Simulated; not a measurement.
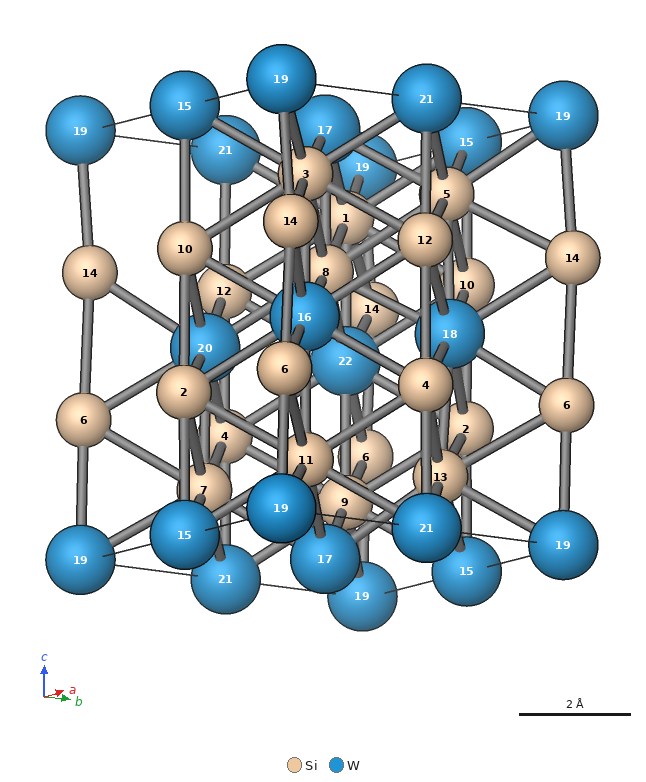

Fig. 1: The starting structure (ball-and-stick view of the cell of the calculation, seen at an oblique angle; atoms are numbered from 1 in the order of the input). An atom can appear more than once, as a periodic image. Near neighbours in the periodic cell (some may lie outside the picture): Si has 5 Si at 2.56 to 2.72 Å and 5 W at 2.55 to 2.64 Å; Si has 3 Si at 2.61 to 2.64 Å and 5 W at 2.57 to 2.63 Å; Si has 4 Si at 2.56 to 2.72 Å and 5 W at 2.58 to 2.64 Å; W has 9 Si at 2.56 to 2.64 Å; W has 8 Si at 2.55 to 2.63 Å.

W4Si7: geometry relaxation (part 1 of 2)

W4Si7 (22 atoms in the cell), computed with DFT PBEsol, scalar-relativistic, plane waves, PAW, no spin polarisation.

The structure was built on a prototype by a generator; it need not be a known phase. It belongs to a series of runs on one base structure; here: 2 of 16 Si atoms taken out at random, relaxed further on a centred mesh. Figures and captions count atoms from 1; the log counts them from 0 in places.

## Input file
```yaml
crystal:
  lattice:
    - [0.0003124209, -6.2926490095, 0.0003827418]
    - [6.2918181687, -0.0003124209, 0.0001274111]
    - [0.0001554689, -0.0004670272, 7.9348437711]
  atoms:
    - { symbol: Si, position: [0.2475974119, 0.7529789293, 0.8337326469] }
    - { symbol: Si, position: [0.4994785869, 0.997653722, 0.3337456352] }
    - { symbol: Si, position: [0.7508668055, 0.249515654, 0.8337799803] }
    - { symbol: Si, position: [0.9960842296, 0.5011237546, 0.333786596] }
    - { symbol: Si, position: [0.7494380814, 0.7511753135, 0.8290315067] }
    - { symbol: Si, position: [0.9976085296, 0.9995568557, 0.3290781589] }
    - { symbol: Si, position: [0.2477308845, 0.2493961434, 0.1572784905] }
    - { symbol: Si, position: [0.4992363896, 0.5012815539, 0.6572943734] }
    - { symbol: Si, position: [0.256074449, 0.7433611432, 0.1699143755] }
    - { symbol: Si, position: [0.4908518054, 0.0072201541, 0.6699006481] }
    - { symbol: Si, position: [0.7412397442, 0.2581672023, 0.1699396724] }
    - { symbol: Si, position: [0.0056922842, 0.4924575078, 0.6699127364] }
    - { symbol: Si, position: [0.7366080338, 0.7383942324, 0.1719776691] }
    - { symbol: Si, position: [0.0103926568, 0.0123573972, 0.6719318435] }
    - { symbol: W, position: [0.5020593461, 0.9985372741, 0.0012240969] }
    - { symbol: W, position: [0.7499982975, 0.246904549, 0.5012174504] }
    - { symbol: W, position: [0.4976992642, 0.4996921791, 0.9884835439] }
    - { symbol: W, position: [0.755937419, 0.7577106645, 0.5037976845] }
    - { symbol: W, position: [0.9910446841, 0.9929480805, 0.0038033119] }
    - { symbol: W, position: [0.249335494, 0.2510066382, 0.4884032252] }
    - { symbol: W, position: [0.9968546696, 0.5037512966, 0.0011722125] }
    - { symbol: W, position: [0.2450524939, 0.7521084253, 0.5011846646] }
  symmetry: { detect: false }
basis:
  ecutwfc: 420
kpoints:
  mp_grid: { grid: [3, 3, 3] }
hamiltonian:
  xc: pbesol
scf:
  occupations: { method: gaussian, width: 0.1 }
  lower_state_search: "off"
output:
  forces: true
  stress: true
  eigenvalues: true
relax:
  adjacent_minimum: "off"
  f_tol: 0.04
  max_steps: 25
  cell: { stress_tol: 0.3 }
```

Run on 4 threads of Arm Neoverse V2, 24 GiB of memory available, shared host.

Run as:
```bash
dft run input.yaml --threads 4 --pin off --max-ram 9216MiB --backend cpu --events-out ev --progress --plain --runs-dir out
```

## The program's output
```
Engine: dft, aarch64-unknown-linux-gnu
Pseudopotentials: kind: paw
Pseudopotential: Si, paw, valence charge 4, recommended cutoff 420 eV (normal), Si.paw
Pseudopotential: W, paw, valence charge 14, recommended cutoff 420 eV (normal), W.paw
Functional definition: PBEsol
  exchange = pbesol_x
  correlation = pbesol_c
Crystal: 22 atoms, lattice volume = 314.158 Å³
Basis set: ecut = 420 eV, 6127 PW (Γ), exchange–correlation on 90×90×108 points (8 copies of the dense FFT grid, shifted against one another)
Bands: 106, of which v1, the nominal top of the filled ones, is band 84 counted from 1 (83 counted from 0)
Symmetry: 1 space group operations
k-points: 14 of 27 (time reversal used)
Non-local potential: Si, projectors of the file, l = 0: 2, l = 1: 2, l = 2: 2
Non-local potential: W, projectors of the file, l = 0: 3, l = 1: 2, l = 2: 2, l = 3: 1
PAW form: soft (Blöchl's): semilocal exchange-correlation on the pseudo side does not see the compensation charge
PAW frozen core: Si, regenerated for the run's functional, and the local potential with it (the file was generated under x = pbe(κ = 0.804, μ = 0.2195149727645171), c = pbe(β = 0.06672455060314922))
PAW frozen core: W, regenerated for the run's functional, and the local potential with it (the file was generated under x = pbe(κ = 0.804, μ = 0.2195149727645171), c = pbe(β = 0.06672455060314922))
PAW one-centre angular grid: Si, 110 points (default); XC on 64 Gauss nodes
PAW one-centre angular grid: W, 590 points (default); XC on 64 Gauss nodes
Initial density: superposition of atomic densities (neutral atoms: chi_scale 0, normalization atom), corrected by the library's trained network
Initial wavefunctions: pseudopotential atomic-orbital guess
Functional: x = pbesol(κ = 0.804, μ = 0.12345679012345678), c = pbesol(β = 0.046)
SCF iter   1: F=—  HF=-90758.135669 eV  |F-HF|=—  |Δ(HF+E_count)|=         —  Δρ=8.28e-3  dr2=4.06e-1  ethr=1.77e-3  ⟨swp⟩=7.7  Hψ=6654  notcnv=0  defer=28
preconditioner: auto → Kerker (q_TF=auto, 2.458 Å⁻¹)  [metal: Δε(μ)=0.063 eV  Ē_g=7.114 eV  σ=0.100 eV  W_gap=0.34  n_scr=82 (ndim 8)  ℏωp=21.4 eV  f_vac=0.000  D(μ)=11.65/eV (n_scr^D=98)]
SCF iter   2: F=—  HF=-90758.083151 eV  |F-HF|=—  |Δ(HF+E_count)|=   5.25e-2  Δρ=4.64e-3  dr2=1.45e-1  ethr=2.41e-4  ⟨swp⟩=1.2  Hψ=1711  notcnv=0  defer=46
SCF iter   3: F=—  HF=-90758.058102 eV  |F-HF|=—  |Δ(HF+E_count)|=   2.50e-2  Δρ=6.95e-4  dr2=2.30e-3  ethr=8.65e-5  ⟨swp⟩=2.0  Hψ=1833  notcnv=0  defer=46
SCF iter   4: F=—  HF=-90758.057692 eV  |F-HF|=—  |Δ(HF+E_count)|=   4.10e-4  Δρ=1.97e-4  dr2=3.93e-4  ethr=1.37e-6  ⟨swp⟩=2.0  Hψ=2006  notcnv=0  defer=46
SCF iter   5: F=—  HF=-90758.057616 eV  |F-HF|=—  |Δ(HF+E_count)|=   7.52e-5  Δρ=6.37e-5  dr2=2.61e-5  ethr=2.34e-7  ⟨swp⟩=2.0  Hψ=1964  notcnv=0  defer=46
SCF iter   6: F=—  HF=-90758.057673 eV  |F-HF|=—  |Δ(HF+E_count)|=   5.62e-5  Δρ=1.74e-5  dr2=2.09e-6  ethr=1.56e-8  ⟨swp⟩=2.0  Hψ=1936  notcnv=0  defer=55
SCF iter   7: F=—  HF=-90758.057672 eV  |F-HF|=—  |Δ(HF+E_count)|=   1.29e-7  Δρ=5.09e-6  dr2=1.64e-7  ethr=1.25e-9  ⟨swp⟩=2.0  Hψ=1929  notcnv=0  defer=55
SCF iter   8: F=-90758.057672 eV  HF=-90758.057672 eV  |F-HF|=1.59e-9  |Δ(HF+E_count)|=   1.33e-8  Δρ=7.88e-7  dr2=3.08e-9  ethr=5.95e-11  ⟨swp⟩=13.4  Hψ=7111  notcnv=0
SCF 1 converged in 8 iterations: F = -90758.057672 eV  dr2 = 3.08e-9
  greatest PAW one-centre occupation: 1.000 electrons in one spin orbital (limit 2), on the W atom at site 16 (counted from 0), in its partial waves of l = 0
relax step   1: F+E_penalty+E_count = -90758.05767241 eV  Δ(F+E_penalty+E_count) = +0.000e0 eV  max|allowed force component| = 1.982e-1 eV/Å  Δτ_max = 0.0000 Å  P = -0.186 GPa  Ω = 314.158 Å³  (8 SCF iters, dr2 threshold 1.00e-7 eV, accepted)
Crystal: 22 atoms, lattice volume = 313.338 Å³
Initial density: handed on by an earlier stage of this run
Initial wavefunctions: those handed on with the density
iter 1 solved again at ethr=1.27e-5 eV; its pass at ethr=3.10e-3 eV (dr2=2.13e-2 eV) is discarded
SCF iter   1: F=—  HF=-90758.074703 eV  |F-HF|=—  |Δ(HF+E_count)|=         —  Δρ=1.57e-3  dr2=2.15e-2  ethr=1.27e-5  ⟨swp⟩=2.3  Hψ=5798  notcnv=0
preconditioner: auto → Kerker (q_TF=auto, 2.459 Å⁻¹)  [metal: Δε(μ)=0.062 eV  Ē_g=7.109 eV  σ=0.100 eV  W_gap=0.34  n_scr=82 (ndim 8)  ℏωp=21.4 eV  f_vac=0.000  D(μ)=13.05/eV (n_scr^D=114)]
SCF iter   2: F=—  HF=-90758.072577 eV  |F-HF|=—  |Δ(HF+E_count)|=   2.13e-3  Δρ=8.52e-4  dr2=6.35e-3  ethr=1.27e-5  ⟨swp⟩=1.0  Hψ=1484  notcnv=0
SCF iter   3: F=—  HF=-90758.071540 eV  |F-HF|=—  |Δ(HF+E_count)|=   1.04e-3  Δρ=1.13e-4  dr2=5.68e-5  ethr=3.78e-6  ⟨swp⟩=2.2  Hψ=1795  notcnv=0
SCF iter   4: F=—  HF=-90758.071590 eV  |F-HF|=—  |Δ(HF+E_count)|=   4.92e-5  Δρ=2.11e-5  dr2=1.34e-6  ethr=3.38e-8  ⟨swp⟩=2.1  Hψ=2214  notcnv=0
iter 5 did not close the SCF: its close was put off for the readings that it lacked (scf_convergence_deferred on its scf_iter line)
SCF iter   5: F=-90758.071590 eV  HF=-90758.071590 eV  |F-HF|=3.45e-8  |Δ(HF+E_count)|=   1.08e-7  Δρ=4.46e-6  dr2=1.02e-7  ethr=7.97e-10  ⟨swp⟩=2.0  Hψ=2147  notcnv=0
SCF iter   6: F=-90758.071590 eV  HF=-90758.071590 eV  |F-HF|=8.59e-10  |Δ(HF+E_count)|=   6.26e-9  Δρ=1.01e-6  dr2=4.17e-9  ethr=6.06e-11  ⟨swp⟩=9.6  Hψ=6548  notcnv=0
SCF 2 converged in 6 iterations: F = -90758.071590 eV  dr2 = 4.17e-9
  greatest PAW one-centre occupation: 1.000 electrons in one spin orbital (limit 2), on the W atom at site 19 (counted from 0), in its partial waves of l = 0
relax step   2: F+E_penalty+E_count = -90758.07158958 eV  Δ(F+E_penalty+E_count) = -1.392e-2 eV  max|allowed force component| = 5.005e-2 eV/Å  Δτ_max = 0.0157 Å  P = +0.274 GPa  Ω = 313.338 Å³  energy of the carried Pulay correction = +2.262e-4 eV  (6 SCF iters, dr2 threshold 2.20e-6 eV, accepted)
Crystal: 22 atoms, lattice volume = 313.734 Å³
Basis set: ecut = 420 eV, 6151 PW (Γ), exchange–correlation on 90×90×108 points (8 copies of the dense FFT grid, shifted against one another)
iter 1 solved again at ethr=1.23e-6 eV; its pass at ethr=3.10e-3 eV (dr2=2.07e-3 eV) is discarded
SCF iter   1: F=—  HF=-90758.074149 eV  |F-HF|=—  |Δ(HF+E_count)|=         —  Δρ=5.26e-4  dr2=2.14e-3  ethr=1.23e-6  ⟨swp⟩=3.0  Hψ=5626  notcnv=0
preconditioner: auto → Kerker (q_TF=auto, 2.459 Å⁻¹)  [metal: Δε(μ)=0.055 eV  Ē_g=7.100 eV  σ=0.100 eV  W_gap=0.30  n_scr=82 (ndim 8)  ℏωp=21.4 eV  f_vac=0.000  D(μ)=13.15/eV (n_scr^D=114)]
SCF iter   2: F=—  HF=-90758.073942 eV  |F-HF|=—  |Δ(HF+E_count)|=   2.07e-4  Δρ=2.81e-4  dr2=6.18e-4  ethr=1.23e-6  ⟨swp⟩=1.0  Hψ=1484  notcnv=0
SCF iter   3: F=—  HF=-90758.073843 eV  |F-HF|=—  |Δ(HF+E_count)|=   9.86e-5  Δρ=3.88e-5  dr2=7.92e-6  ethr=3.68e-7  ⟨swp⟩=2.5  Hψ=1934  notcnv=0
iter 4 did not close the SCF: its close was put off for the readings that it lacked (scf_convergence_deferred on its scf_iter line)
SCF iter   4: F=-90758.073841 eV  HF=-90758.073841 eV  |F-HF|=1.87e-7  |Δ(HF+E_count)|=   1.99e-6  Δρ=9.43e-6  dr2=4.67e-7  ethr=4.71e-9  ⟨swp⟩=2.1  Hψ=2163  notcnv=0
iter 5 did not close the SCF: its close was put off for the readings that it lacked (scf_convergence_deferred on its scf_iter line)
SCF iter   5: F=-90758.073841 eV  HF=-90758.073841 eV  |F-HF|=2.68e-8  |Δ(HF+E_count)|=   5.51e-8  Δρ=2.54e-6  dr2=5.81e-8  ethr=2.78e-10  ⟨swp⟩=2.5  Hψ=2169  notcnv=0
SCF iter   6: F=-90758.073841 eV  HF=-90758.073841 eV  |F-HF|=4.95e-10  |Δ(HF+E_count)|=   7.63e-9  Δρ=6.18e-7  dr2=1.87e-9  ethr=3.46e-11  ⟨swp⟩=9.4  Hψ=6223  notcnv=0
SCF 3 converged in 6 iterations: F = -90758.073841 eV  dr2 = 1.87e-9
relax step   3: F+E_penalty+E_count = -90758.07384094 eV  Δ(F+E_penalty+E_count) = -2.251e-3 eV  max|allowed force component| = 2.475e-2 eV/Å  Δτ_max = 0.0053 Å  P = +0.018 GPa  Ω = 313.734 Å³  energy of the carried Pulay correction = +1.169e-4 eV  (6 SCF iters, dr2 threshold 6.91e-7 eV, accepted)
Initial wavefunctions: pseudopotential atomic-orbital guess (no wavefunctions were taken with the density)
iter 1 solved again at ethr=2.64e-7 eV; its pass at ethr=3.10e-3 eV (dr2=4.43e-4 eV) is discarded
SCF iter   1: F=—  HF=-90758.073721 eV  |F-HF|=—  |Δ(HF+E_count)|=         —  Δρ=2.54e-5  dr2=6.44e-8  ethr=2.64e-7  ⟨swp⟩=4.1  Hψ=10707  notcnv=0
eigensolver tolerance schedule: the retry pair's looser diagonalisation over-reported the residual by 6880.03 of it (diagonalisation noise at 1.41 of the residual, at the tolerance the schedule requests for it); recorded, not acted on — ethr = c·dr2/N_el stays at c = 1.0e-1
preconditioner: auto → Kerker (q_TF=auto, 2.459 Å⁻¹)  [metal: Δε(μ)=0.059 eV  Ē_g=7.100 eV  σ=0.100 eV  W_gap=0.32  n_scr=82 (ndim 8)  ℏωp=21.4 eV  f_vac=0.000  D(μ)=13.08/eV (n_scr^D=114)]
SCF iter   2: F=—  HF=-90758.073785 eV  |F-HF|=—  |Δ(HF+E_count)|=   6.38e-5  Δρ=1.28e-5  dr2=1.66e-8  ethr=3.84e-11  ⟨swp⟩=4.0  Hψ=3705  notcnv=0
iter 3 did not close the SCF: its close was put off for the readings that it lacked (scf_convergence_deferred on its scf_iter line)
SCF iter   3: F=-90758.073785 eV  HF=-90758.073785 eV  |F-HF|=9.60e-10  |Δ(HF+E_count)|=   8.45e-8  Δρ=1.44e-6  dr2=5.48e-10  ethr=9.89e-12  ⟨swp⟩=1.1  Hψ=1485  notcnv=0
iter 4 did not close the SCF: its close was put off for the readings that it lacked (scf_convergence_deferred on its scf_iter line)
SCF iter   4: F=-90758.073785 eV  HF=-90758.073785 eV  |F-HF|=4.37e-11  |Δ(HF+E_count)|=   1.05e-9  Δρ=2.12e-7  dr2=1.33e-10  ethr=1.00e-12  ⟨swp⟩=1.5  Hψ=1522  notcnv=0
iter 5 did not close the SCF: its close was put off for the readings that it lacked (scf_convergence_deferred on its scf_iter line)
SCF iter   5: F=-90758.073785 eV  HF=-90758.073785 eV  |F-HF|=2.91e-11  |Δ(HF+E_count)|=  4.37e-11  Δρ=3.83e-8  dr2=9.18e-12  ethr=1.00e-12  ⟨swp⟩=1.0  Hψ=1484  notcnv=0
iter 6 did not close the SCF: its close was put off for the readings that it lacked (scf_convergence_deferred on its scf_iter line)
SCF iter   6: F=-90758.073785 eV  HF=-90758.073785 eV  |F-HF|=1.46e-11  |Δ(HF+E_count)|=  1.46e-11  Δρ=1.62e-8  dr2=1.02e-12  ethr=1.00e-12  ⟨swp⟩=1.0  Hψ=1484  notcnv=0
SCF iter   7: F=-90758.073785 eV  HF=-90758.073785 eV  |F-HF|=2.91e-11  |Δ(HF+E_count)|=  4.37e-11  Δρ=9.45e-9  dr2=1.84e-13  ethr=1.00e-12  ⟨swp⟩=5.6  Hψ=4556  notcnv=0
SCF 4 converged in 7 iterations: F = -90758.073785 eV  dr2 = 1.84e-13
relax step   4: F+E_penalty+E_count = -90758.07378523 eV  Δ(F+E_penalty+E_count) = +5.570e-5 eV  max|allowed force component| = 2.473e-2 eV/Å  Δτ_max = 0.0000 Å  P = +0.018 GPa  Ω = 313.734 Å³  stress off target by 1.11e-1 GPa  SCF on the basis re-selected at this cell (its energy is not comparable with the rows above)  (7 SCF iters)
```

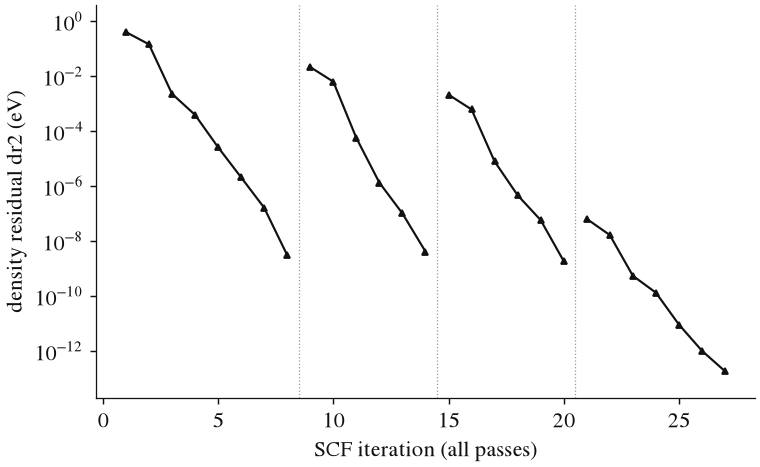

Fig. 2: Convergence of the self-consistent field: density residual dr2 against the SCF iteration. The dotted lines part the SCF passes of the relaxation: geometry steps, rejected trials and re-solves on a re-selected basis. The passes take 8, 6, 6 and 7 iterations.

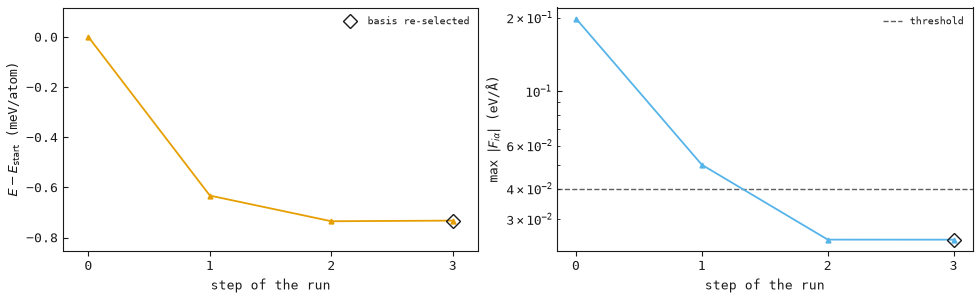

Fig. 3: Progress of the relaxation, step by step (the first geometry is step 0 here and step 1 in the log).

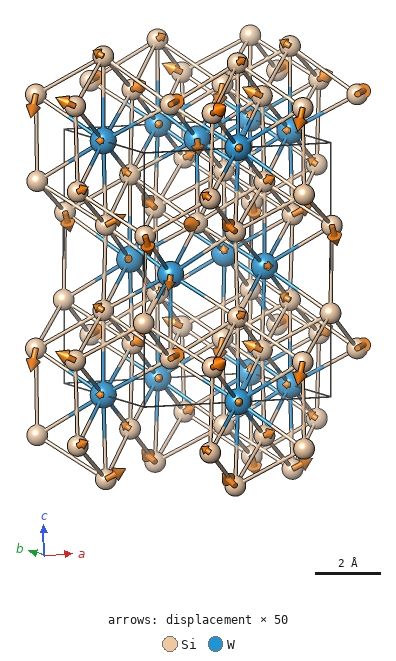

Fig. 4: The starting structure with the displacements (without the part carried along by the change of the cell) as orange arrows, magnified 50 times (ball-and-stick view of the cell of the calculation, with bonded neighbours outside it, seen slightly off an axis). The largest moves relative to the cell, 0.020 Å, are those of Si7 and Si8. By element the largest moves are Si 0.020 Å, W 0.011 Å. The volume changes by −0.1 %, with a 6.293 → 6.276 Å (−0.3 %), b 6.292 → 6.276 Å (−0.3 %), c 7.935 → 7.965 Å (+0.4 %). Distances before and after: Si13–W18 2.639 → 2.669 Å, Si1–Si9 2.669 → 2.682 Å, Si13–W15 2.587 → 2.575 Å, Si13–W17 2.576 → 2.565 Å. The space group stays Cmc2_1 (No. 36). Over 2 geometry steps the energy falls by 0.7 meV per atom. Largest force component: 0.2 eV/Å at the start, 0.025 eV/Å at the end. The pressure goes from −0.19 to 0.02 GPa. A last SCF at the same geometry on a re-selected plane-wave basis shifts the energy by +0.0 meV per atom. (Atoms are counted from 1 in the order of the input.)

```
basis re-selected at this cell: Δ(F+E_penalty+E_count) = +5.570e-5 eV, ΔP = -0.000 GPa vs the last step (what re-selecting the basis moved, of the pressure what is left beyond the Pulay correction that the steps carried, after the strain that the cell walked since its last selection, with what the two solves' SCF thresholds leave and, on support functions, any second-order correction that the steps lacked; it is no measure of the basis error at this ecutwfc). This SCF's stress stands 1.11e-1 GPa from its target on what of the cell is left free (relax.cell.stress_tol is 3.00e-1 GPa) and its largest allowed force component is 2.47e-2 eV/Å (relax.f_tol is 4.00e-2 eV/Å): within both
SCF converged after 7 iterations
Free energy (F): -90758.073785 eV
Harris-Foulkes:  -90758.073785 eV  (|F-HF|=2.91e-11)
Internal energy: -90758.008392 eV  (E = F + TS)
E sigma→0 (E₀):  -90758.041088 eV
Entropy (-TS):   -0.065394 eV (-2.972 meV/atom)
Fermi energy:    15.263805 eV
--- Per-component energies (eV) ---
  E_band       = -861.798601
  E_kinetic    = 4231.559178
  E_local      = -8010.454946  (includes V_loc(G=0)·N_el)
  E_nonlocal   = 381.298957
  E_hartree    = 3097.537233
  E_xc         = -2916.978855
  E_vxc        = -2603.733150  (∫ρ·V_xc dr)
  E_paw        = -74475.372513  (= ΣΔE_a)
  E_vpaw       = -1055.542647  (= ΣTr[D̂ρ^β])
  E_aug_tail   = -0.000467  (compensation charges beyond the density's cutoff)
  E_ewald      = -13067.813165
  E_core_change = 2.216187  (= ΣΔE_core)
  E_smearing   = -0.065394  (= −TS)
  E_closure    = 0.000000  (closes the sum)
  Σ components = -90758.073785   (vs F -90758.073785, Δ=0.00e0)
```

The PBEsol cell relaxation behind this (22 atoms in its input) needed 78 s of wall time on 4 threads of Arm Neoverse V2. The machine was shared, so the time is rough. The program was a development build.
